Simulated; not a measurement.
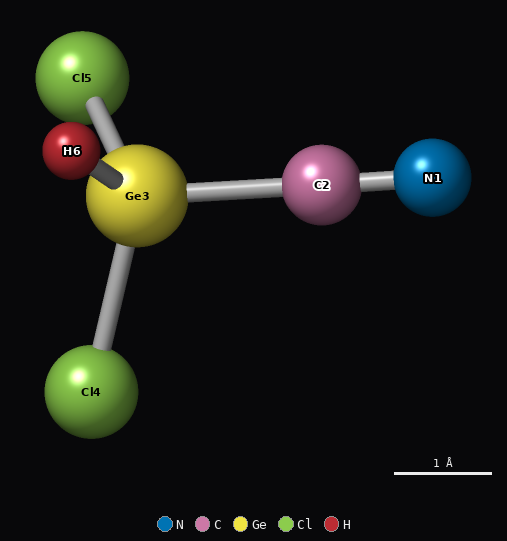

**Figure 1.** The input geometry (ball-and-stick view, seen at a tilt; atoms are numbered from 1 in the order of the input). Sticks mark near contacts. Bond lengths as drawn: Cl–Ge 2.12 Å, C–Ge 1.92 Å, C–N 1.15 Å and Ge–H 1.52 Å.

**Run report: CHCl2GeN, single-point calculation**

System: CHCl2GeN.
Method: RKS wB97X-D/aug-cc-pVDZ.

The geometry comes from this level: PBE0-D4/def2-TZVP.

Input:
```yaml
crystal:
  periodic: [false, false, false]
  atoms:
    - {symbol: N, position_ang: [1.874817, -1.428521, 0.964249]}
    - {symbol: C, position_ang: [1.020892, -0.773798, 0.555959]}
    - {symbol: Ge, position_ang: [-0.408287, 0.330103, -0.082364]}
    - {symbol: Cl, position_ang: [-1.805713, -0.950888, -1.035121]}
    - {symbol: Cl, position_ang: [0.424416, 1.663350, -1.507331]}
    - {symbol: H, position_ang: [-1.064124, 1.095655, 1.058508]}
basis:
  gaussian: {orbitals: aug-cc-pVDZ, nuclear_model: gaussian}
hamiltonian: {xc: {name: wB97X-D}}
```

Run on 4 threads of AMD EPYC, 15 GiB of memory available, shared host.

Run as:
```bash
dft run in.yaml --threads 4 --pin off --events-out ev --progress --plain --max-ram 10444MiB
```

Log:
```
Error: YAML parse error: error: line 12 column 19: hamiltonian.xc: no functional is named "wB97X-D"; the names, which are not case-sensitive, are SVWN5, SPW92, PBE, PBE0, PBEsol, revPBE, revPBE0, RPBE, rPW86-PBE, HSE06, wPBEh, LC-wPBE, HISS, HF, BLYP, B3LYP, B3LYP5, BHLYP, CAM-B3LYP, r2SCAN, r2SCANh, r2SCAN0, r2SCAN50, B97, wB97, wB97X, wB97X-V, B97M-V, wB97M-V, B2PLYP, B2GP-PLYP, PBE0-DH, PBE-QIDH
  --> <input>:12:19
   |
10 | basis:
11 |   gaussian: {orbitals: aug-cc-pVDZ, nuclear_model: gaussian}
12 | hamiltonian: {xc: {name: wB97X-D}}
   |                   ^ hamiltonian.xc: no functional is named "wB97X-D"; the names, which are not case-sensitive, are SVWN5, SPW92, PBE, PBE0, PBEsol, revPBE, revPBE0, RPBE, rPW86-PBE, HSE06, wPBEh, LC-wPBE, HISS, HF, BLYP, B3LYP, B3LYP5, BHLYP, CAM-B3LYP, r2SCAN, r2SCANh, r2SCAN0, r2SCAN50, B97, wB97, wB97X, wB97X-V, B97M-V, wB97M-V, B2PLYP, B2GP-PLYP, PBE0-DH, PBE-QIDH
```

What the run reported:

| quantity | value |
| --- | --- |
| outcome | refused by the program |

What went wrong:

A setting was made wrong on purpose: method. The program refused the input: “YAML parse error: error: line 12 column 19: hamiltonian.xc: no functional is named "wB97X-D" …”

Time and hardware: the run behind this (6 atoms in its input) lasted 0.05 s of wall time on 4 threads of AMD EPYC 9R45. The machine was shared, and the program was a development build.
